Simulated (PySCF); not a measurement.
# Geometry relaxation of SiH4O

- system: SiH4O
- method: PBE0-D3(BJ)/def2-SVP geometry optimisation, gas phase (PySCF 2.14.0)

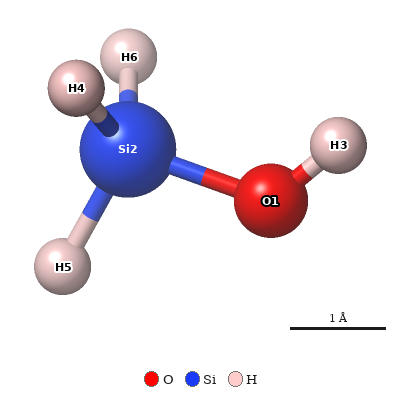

*The starting structure (ball-and-stick view, seen at a tilt; atoms are numbered from 1 in the order of the input).*

Bond lengths as drawn: H–O 0.95 Å, H–Si 1.45 to 1.46 Å and O–Si 1.63 Å.

The input
```
{"job": {"xc": "PBE0", "basis": "def2-SVP", "d3": "d3bj", "grid": 1, "kind": "geom"}, "charge": 0, "multiplicity": 1}
O      1.073821    -0.475132    -0.349095
Si    -0.424020     0.047714     0.002974
H      1.851800    -0.093592     0.046738
H     -0.694750    -0.114958     1.432927
H     -1.235713    -0.823022    -0.830645
H     -0.564894     1.462970    -0.346049
```

The first line tells a small driver script what to run in PySCF; the rest is the geometry in Å.

Launched with:
```bash
OMP_NUM_THREADS=1 python <driver script> task.json out
```

Output
```
step   0  E = -366.78199353  max force = 0.022862
step   1  E = -366.78561643  max force = 0.002871
step   2  E = -366.78573468  max force = 0.000289
step   3  E = -366.78573696  max force = 0.000095
optimisation converged
```

Trajectory as extended XYZ (Å, eV, eV/Å), 4 frames, from step=0 to step=3
```
6
Properties=species:S:1:pos:R:3:forces:R:3 step=0 energy=-9980.64641
O     1.0738   -0.4751   -0.3491    1.1756  -0.6205  -0.4638
Si   -0.4240    0.0477    0.0030   -0.0454   0.0899   0.0757
H     1.8518   -0.0936    0.0467    0.2329   0.1929   0.1884
H    -0.6947   -0.1150    1.4329   -0.3485  -0.0376   0.6036
H    -1.2357   -0.8230   -0.8306   -0.7257  -0.2439  -0.2684
H    -0.5649    1.4630   -0.3461   -0.2889   0.6191  -0.1355
6
Properties=species:S:1:pos:R:3:forces:R:3 step=1 energy=-9980.74499
O     1.1587   -0.4976   -0.3617   -0.1476  -0.0535  -0.0510
Si   -0.3864    0.0249   -0.0152   -0.0406   0.0566   0.0475
H     1.8873   -0.0575    0.0829   -0.0084   0.0333   0.0275
H    -0.7231   -0.1372    1.4365    0.0402   0.0127  -0.0158
H    -1.3395   -0.7953   -0.8142    0.1192  -0.0332  -0.0237
H    -0.5867    1.4670   -0.3718    0.0373  -0.0158   0.0155
6
Properties=species:S:1:pos:R:3:forces:R:3 step=2 energy=-9980.74821
O     1.1481   -0.5034   -0.3637   -0.0117   0.0137   0.0149
Si   -0.3912    0.0288   -0.0128   -0.0112   0.0041   0.0027
H     1.8740   -0.0590    0.0830   -0.0057  -0.0025  -0.0031
H    -0.7233   -0.1264    1.4400    0.0107  -0.0071  -0.0113
H    -1.3143   -0.8077   -0.8258    0.0049   0.0041   0.0031
H    -0.5837    1.4723   -0.3648    0.0129  -0.0123  -0.0063
6
Properties=species:S:1:pos:R:3:forces:R:3 step=3 energy=-9980.74827
O     1.1471   -0.5036   -0.3604    0.0008  -0.0021   0.0021
Si   -0.3923    0.0292   -0.0131    0.0049  -0.0032  -0.0021
H     1.8721   -0.0583    0.0866   -0.0009   0.0004   0.0000
H    -0.7236   -0.1276    1.4388   -0.0030   0.0026   0.0002
H    -1.3148   -0.8068   -0.8266   -0.0006   0.0008  -0.0008
H    -0.5791    1.4718   -0.3691   -0.0012   0.0014   0.0006
```

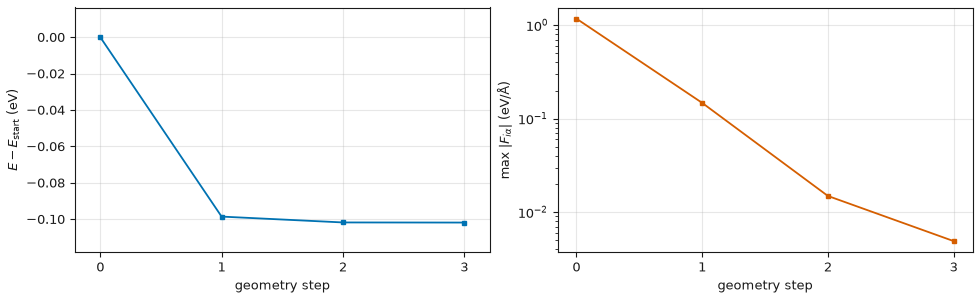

*Progress of the relaxation, step by step (steps are counted from 0).*

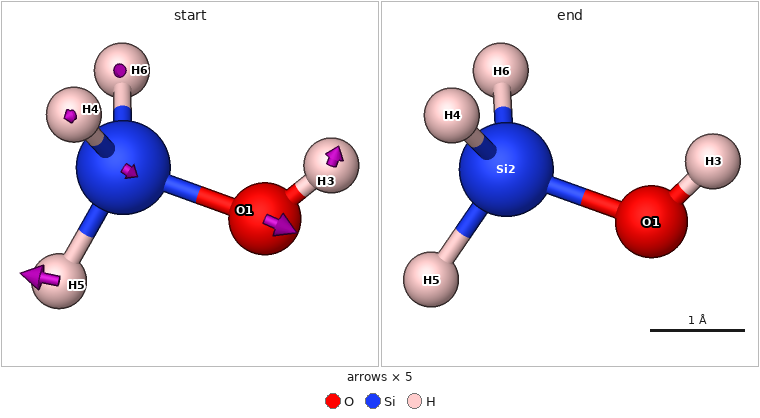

*Before (left) and after (right) the relaxation, at one scale (ball-and-stick view, seen at a tilt). The pink arrows give the displacements, magnified 5 times.*

The largest move after the best rigid fit is that of H5, 0.089 Å. Largest moves by element: H 0.089 Å, O 0.078 Å, Si 0.038 Å. Among the contacts that change: O1–Si2 1.625 → 1.666 Å, Si2–H5 1.453 → 1.487 Å, Si2–H4 1.464 → 1.497 Å, O1–H3 0.953 → 0.961 Å. Among the angles that change: Si2–O1–H3 122.3° → 116.9°, O1–Si2–H5 101.4° → 106.2°, H4–Si2–H5 113.0° → 109.5°. Over 3 geometry steps the energy falls by 0.102 eV. The largest force component goes from 1.2 to 0.0049 eV/Å. (Atoms are counted from 1 in the order of the input.)

Results in brief

| quantity | value |
| --- | --- |
| outcome | converged |
| total energy | −366.785737 hartree |
| dipole moment | 1.40 D |
| point group | Cs |
| hardware | 1 CPU thread, shared host |
| wall time | 2.4 s |
| peak memory | 0.28 GiB |

Hardware used: one thread of Arm Neoverse V2. The machine was shared with other jobs.
